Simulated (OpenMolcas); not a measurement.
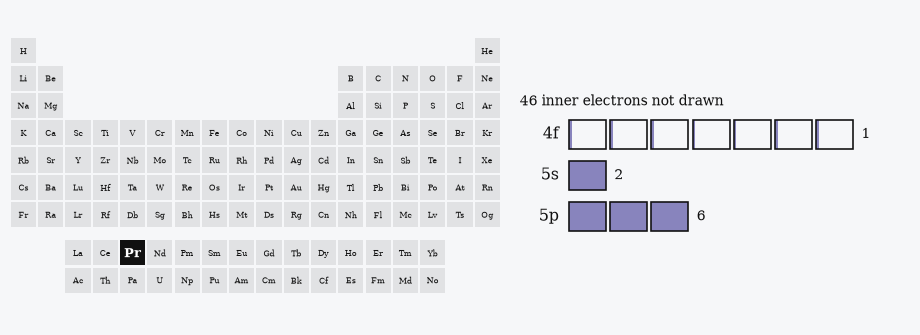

Left, the place of praseodymium in the periodic table; right, the outer shells of the leading configuration of the lowest level: a box for each of the 2l + 1 orbitals, shaded by the share of the shell that is filled, with the electron count at the right.

Multiconfigurational calculation, with input and output: Pr⁴⁺ complex

- system: Pr⁴⁺ with 8 ligands (F; cube, 2.34 Å), neutralised by 8 outer point charges of +0.5 e, whose field is part of the energies.
- method: state-averaged CASSCF, active space 1 electron in the shell 4f, basis ANO-RCC-VDZP on the metal and ANO-RCC-VDZP on the ligands, DKH2 scalar Hamiltonian, spin-orbit coupling by RASSI with atomic mean-field integrals (OpenMolcas)

Input:
```
&GATEWAY
Coord
9

Pr 0.0 0.0 0.0
F 1.351000 1.351000 1.351000
F 1.351000 1.351000 -1.351000
F 1.351000 -1.351000 1.351000
F 1.351000 -1.351000 -1.351000
F -1.351000 1.351000 1.351000
F -1.351000 1.351000 -1.351000
F -1.351000 -1.351000 1.351000
F -1.351000 -1.351000 -1.351000
Basis=Pr.ANO-RCC-VDZP,F.ANO-RCC-VDZP
Group=XYZ
NoMove
AngMom=0.0 0.0 0.0
AMFI
RICD
XField
4 Angstrom 0
2.967581 2.967581 2.967581 0.500000
2.967581 2.967581 -2.967581 0.500000
2.967581 -2.967581 2.967581 0.500000
2.967581 -2.967581 -2.967581 0.500000
&SEWARD
&RASSCF
FileOrb=start.orb
Symmetry=2
Spin=2
nActEl=1 0 0
Inactive=35 32
Ras2=0 7
CIRoot=7 7 1
SDav=7
CIMx=300
Iter=150 100
PrWF=0.3
OrbListing=Nothing
MaxOrb=0
LevShft=1.0
>>> COPY $Project.JobIph JOB001
&RASSI
NrOfJobIphs=1 7
1 2 3 4 5 6 7
IphNames
JOB001
EJob
SpinOrbit
DIPRint=1.0
SOCoupling=1000.0
Subsets=2
Property=9
'ANGMOM' 1 'ANGMOM' 2 'ANGMOM' 3 'MLTPL  1' 1 'MLTPL  1' 2 'MLTPL  1' 3
'AMFI' 1 'AMFI' 2 'AMFI' 3
SOProperty=3
'ANGMOM' 1 'ANGMOM' 2 'ANGMOM' 3
```

The file start.orb holds starting orbitals from an earlier step. A driver script formed the levels outside the program, from RASSI's spin-orbit matrix and the active-space energies, averaged over the components of each term or state.

Launched with:
```bash
OMP_NUM_THREADS=1 MOLCAS_MEM=2457 MOLCAS_PROJECT=a pymolcas a.inp > a.log  # once for each step of the input, in one work folder
```

The program's output (extracts):
```
--- SEWARD ---
Basis set label: PR.ANO-RCC...7S6P4D2F1G.

      Electronic valence basis set:
      ------------------
      Associated Effective Charge  59.000000 au
      Associated Actual Charge     59.000000 au
      Nuclear Model: Point charge

      Shell  nPrim  nBasis  Cartesian Spherical Contaminant
         s      25       7        X
         p      22       6        X
         d      15       4                 X
         f      11       2                 X
         g       4       1                 X
                  Relativistic Douglas-Kroll-Hess integrals:
                    - DKH order of Hamiltonian: 2
                    - DKH order of Properties : 0
                  Atomic mean-field integrals
--- RASSCF ---
Wave function specifications:
      -----------------------------

      Number of closed shell electrons         134
      Number of electrons in active shells       1
      Max number of holes in RAS1 space          0
      Max nr of electrons in RAS3 space          0
      Number of inactive orbitals               67
      Number of active orbitals                  7
      Number of secondary orbitals             106
      Spin quantum number                      0.5
      State symmetry                             2
Orbital specifications:
      -----------------------

      Symmetry species                           1   2
                                                ag  au
      Frozen orbitals                            0   0
      Inactive orbitals                         35  32
      Active orbitals                            0   7
      RAS1 orbitals                              0   0
      RAS2 orbitals                              0   7
      RAS3 orbitals                              0   0
      Secondary orbitals                        57  49
      Deleted orbitals                           0   0
      Number of basis functions                 92  88
      Number of CSFs                             7
      Number of root(s) required                 7
      Iter CI   SX   CI       RASSCF       Energy    max ROT     max BLB   max BLB  Level Ln srch  Step   QN
          iter iter root      energy       change     param      element    value   shift minimum  type update
 Nr of preliminary CI iterations:   1
      Total energies have been shifted. Add               -10000.00 au
        1   1    9    0   -26.24327477    0.00E+00  -8.78E-02   11  51 2 -4.34E-01*  1.13   0.00    SX    NO
        2   1   10    0   -27.44537190   -1.20E+00* -3.45E-02   11  51 2 -1.31E-01*  0.68   0.00    SX    NO
        3   1    9    0   -27.64189280   -1.97E-01* -1.13E-02   29  80 2  5.44E-02*  0.65   0.00    SX    NO
        4   1    9    0   -27.67200828   -3.01E-02* -5.68E-03   30  36 1 -1.75E-02*  0.69   0.00    SX    NO
        5   1    9    0   -27.67956305   -7.55E-03* -5.78E-03   30  36 1 -8.22E-03*  0.70   2.11    LS   YES
        6   1    8    0   -27.68248681   -2.92E-03*  1.69E-03   10  50 2  9.35E-03*  0.72   1.09    QN   YES
        7   1    8    0   -27.68304502   -5.58E-04* -1.42E-03   10  47 2 -3.47E-03*  0.72   1.54    QN   YES
        8   1    7    0   -27.68322667   -1.82E-04*  5.80E-04   12  52 2 -1.18E-03*  0.72   1.21    QN   YES
        9   1    7    0   -27.68325262   -2.60E-05*  3.53E-04   11  51 2 -8.88E-04*  0.72   1.61    LS   YES
       10   1    7    0   -27.68325699   -4.37E-06*  2.11E-04   10  47 2  9.59E-04*  0.72   1.00    QN   YES
       11   1    6    0   -27.68326182   -4.83E-06*  1.21E-04   10  47 2  3.47E-04*  0.72   1.57    LS   YES
       12   1    6    0   -27.68326255   -7.32E-07*  5.69E-05   10  50 2  2.29E-04*  0.72   1.00    QN   YES
       13   1    6    0   -27.68326281   -2.56E-07*  6.09E-05   12  36 2 -9.89E-05   0.72   2.07    LS   YES
       14   1    6    0   -27.68326290   -9.11E-08* -2.66E-05   11  51 2 -5.49E-05   0.72   0.99    QN   YES
       15   1    5    0   -27.68326293   -3.65E-08* -2.54E-05   11  51 2 -2.99E-05   0.72   1.95    LS   YES
       16   1    5    0   -27.68326294   -6.10E-09  -7.51E-06   12  38 1 -1.89E-05   0.72   0.72    QN   YES
      Convergence after 16 iterations
       17   1    5    0   -27.68326294   -3.25E-09  -7.51E-06    9  52 2  7.34E-06   0.72   0.72    QN   YES
      Natural orbitals and occupation numbers for root  1
      sym 2:   0.000000   0.000000   1.000000   0.000000  -0.000000  -0.000000   0.000000
      Natural orbitals and occupation numbers for root  2
      sym 2:  -0.000000  -0.000000  -0.000000   0.000000   0.000000   1.000000   0.000000
      Natural orbitals and occupation numbers for root  3
      sym 2:   0.000000   0.000000   1.000000   0.000000  -0.000000  -0.000000   0.000000
::    RASSCF root number  1 Total energy: -10027.68454245
::    RASSCF root number  2 Total energy: -10027.68454245
::    RASSCF root number  3 Total energy: -10027.68454245
::    RASSCF root number  4 Total energy: -10027.68417526
::    RASSCF root number  5 Total energy: -10027.68417526
::    RASSCF root number  6 Total energy: -10027.68417526
::    RASSCF root number  7 Total energy: -10027.67668747
--- RASSI ---
SPIN-FREE ENERGIES:
  (Shifted by EMIN (a.u.) =     -10027.6845424491)

 SF State       Relative EMIN(au)   Rel lowest level(eV)    D:o, cm**(-1)

     1             0.0000000000        0.0000000000              0.0000
     2             0.0000000000        0.0000000000              0.0000
     3             0.0000000000        0.0000000000              0.0000
     4             0.0003671852        0.0099916183             80.5878
     5             0.0003671852        0.0099916183             80.5878
     6             0.0003671852        0.0099916183             80.5878
     7             0.0078549818        0.2137449433           1723.9692
     Dipole printing threshold changed to   1.00000000E+00
Eigenvalues of complex Hamiltonian:
   -----------------------------------
  (Shifted by EMIN (a.u.) =     -10027.6845424491)

 SO State       Relative EMIN(au)   Rel lowest level(eV)    D:o, cm**(-1)

     1            -0.0078159586        0.0000000000              0.0000
     2            -0.0078159585        0.0000000007              0.0000
     3            -0.0078159586        0.0000000000              0.0000
     4            -0.0078159585        0.0000000007              0.0000
     5            -0.0056774791        0.0581909904            469.3420
     6            -0.0056774791        0.0581909904            469.3420
     7             0.0062088510        0.3816345090           3078.0899
     8             0.0062088509        0.3816345082           3078.0899
     9             0.0062088509        0.3816345082           3078.0899
    10             0.0062088510        0.3816345090           3078.0899
    11             0.0063405298        0.3852176725           3106.9901
    12             0.0063405298        0.3852176725           3106.9901
    13             0.0115077018        0.5258235868           4241.0532
    14             0.0115077018        0.5258235868           4241.0532
Weights of the five most important spin-orbit-free states for each spin-orbit state.

 SO State  Total energy (au)           Spin-free states, spin, and weights
 -------------------------------------------------------------------------------------------------------
    1        -0.007816       4 0.5  0.4041    2 0.5  0.1612    5 0.5  0.1530    3 0.5  0.1070    1 0.5  0.1023
    2        -0.007816       6 0.5  0.3431    5 0.5  0.2723    1 0.5  0.1459    3 0.5  0.1416    2 0.5  0.0830
    3        -0.007816       4 0.5  0.4056    2 0.5  0.1641    5 0.5  0.1474    3 0.5  0.1053    1 0.5  0.1012
    4        -0.007816       6 0.5  0.3473    5 0.5  0.2667    1 0.5  0.1447    3 0.5  0.1401    2 0.5  0.0858
    5        -0.005677       2 0.5  0.2625    3 0.5  0.2625    1 0.5  0.2625    7 0.5  0.2126    5 0.5  0.0000
    6        -0.005677       2 0.5  0.2625    3 0.5  0.2625    1 0.5  0.2625    7 0.5  0.2126    5 0.5  0.0000
    7         0.006209       2 0.5  0.2769    4 0.5  0.2447    1 0.5  0.2258    3 0.5  0.1268    5 0.5  0.0813
    8         0.006209       3 0.5  0.2928    6 0.5  0.2025    1 0.5  0.1939    5 0.5  0.1657    2 0.5  0.1427
    9         0.006209       3 0.5  0.2932    6 0.5  0.2025    1 0.5  0.1935    5 0.5  0.1657    2 0.5  0.1427
   10         0.006209       2 0.5  0.2769    4 0.5  0.2447    1 0.5  0.2261    3 0.5  0.1264    5 0.5  0.0813
   11         0.006341       6 0.5  0.3333    5 0.5  0.3333    4 0.5  0.3333    2 0.5  0.0000    1 0.5  0.0000
   12         0.006341       6 0.5  0.3333    5 0.5  0.3333    4 0.5  0.3333    2 0.5  0.0000    1 0.5  0.0000
```

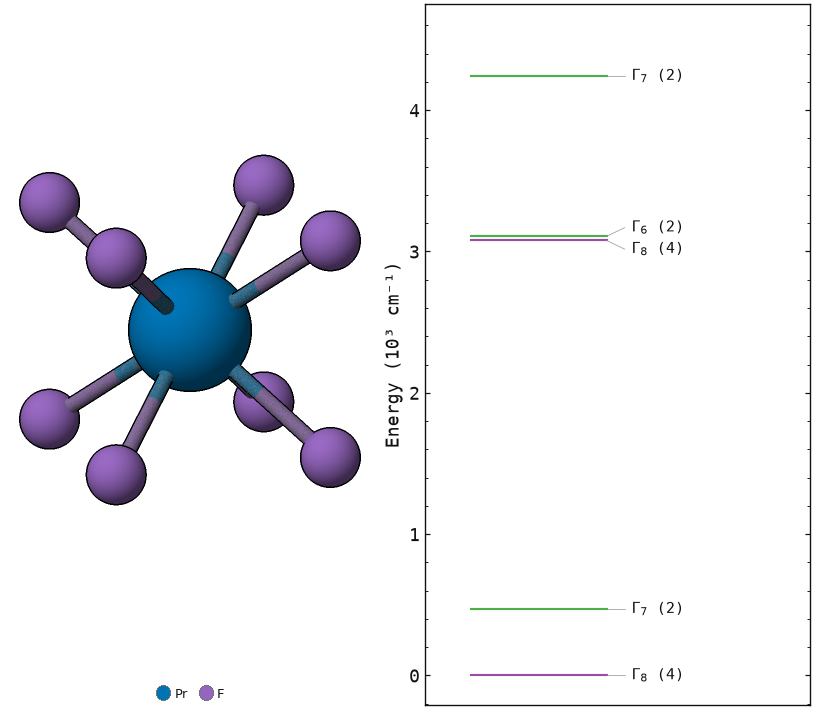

Pr⁴⁺ (4f) with 8 ligands, F⁻, at 2.34 Å (arrangement: cube, Oh), neutralised by outer point charges of +0.5 e, and its levels. Labels give the representation in O, Td, D4 or D3 as the site allows (double group for half-integer spin) where it could be assigned and, in brackets, the degeneracy; spin-free states, where drawn, share the zero of the spin-orbit levels. The ground level is Γ₈, 4-fold degenerate, 100 % from states of spin multiplicity 2, effective J = 2.50, with |mJ| = 1/2 the largest share (50 %). The next level lies at 469 cm⁻¹ (Γ₇). The lowest J multiplet spreads over 469 cm⁻¹. The active orbitals hold 98 to 100 % metal character (Löwdin), and the Mulliken charge of the metal is +2.93.

Summary:

- outcome: converged
- energy of the lowest spin-free term: −10027.68454 hartree
- energy of the lowest spin-orbit level: −10027.69236 hartree
- largest spread among components of a term: 0.0 cm⁻¹
- hardware: 1 thread of Arm Neoverse V2, 24 GiB of memory available, shared host
- wall time: 20 s
- peak memory: 0.6 GiB

Remarks:

Caveats: covalent bonds, ligand orbitals missing from the active space; distances are set from ionic radii, not optimised.
